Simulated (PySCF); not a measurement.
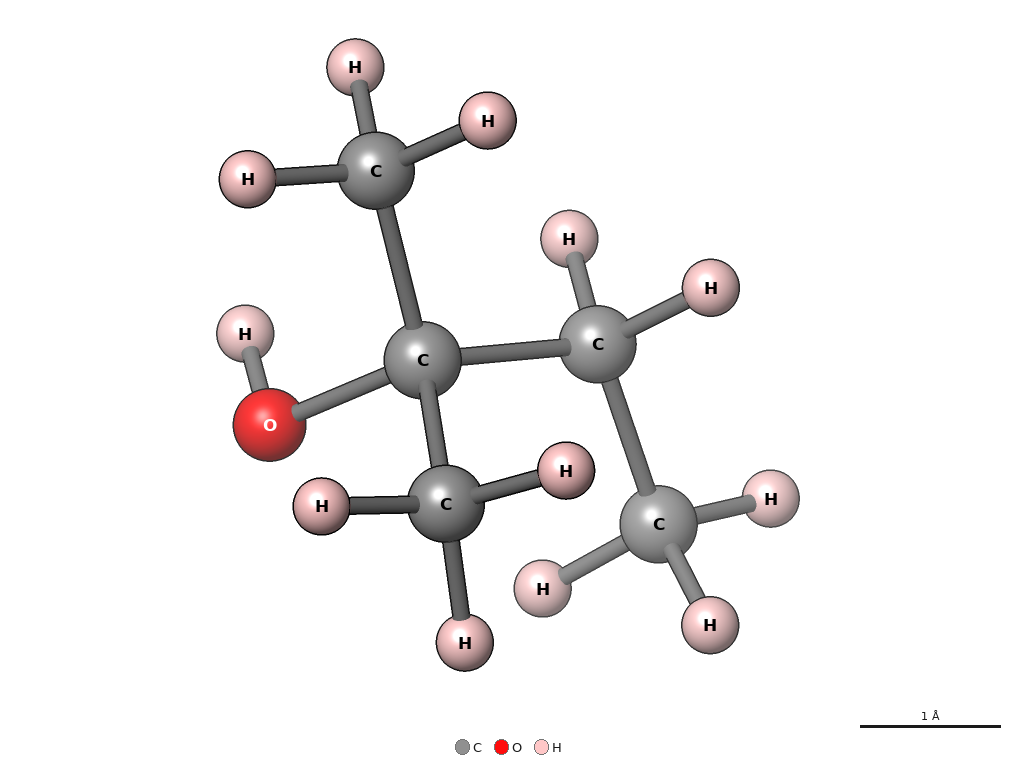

Depth is shown by fading: the farther an atom, the more it takes the colour of the background. The computed structure is the end point of a PBE0-D3(BJ)/def2-TZVP optimisation. No frequency run is at hand to confirm it as a minimum. Masses are those of the most abundant isotopes; constants are for the rigid equilibrium geometry.

### What kind of rotor is it, and what are its rotational constants in cm⁻¹?

An asymmetric top (C1): A = 0.153, B = 0.0876, C = 0.0854 cm⁻¹. Ray's parameter κ is −0.93, close to the prolate limit.

Time and hardware: the PBE0-D3(BJ)/def2-TZVP geometry optimisation behind this (18 atoms in its input) took 5.4 min of wall time on 2 threads of AMD EPYC, with a peak memory of 1.6 GiB. The host was shared, so the time is rough.
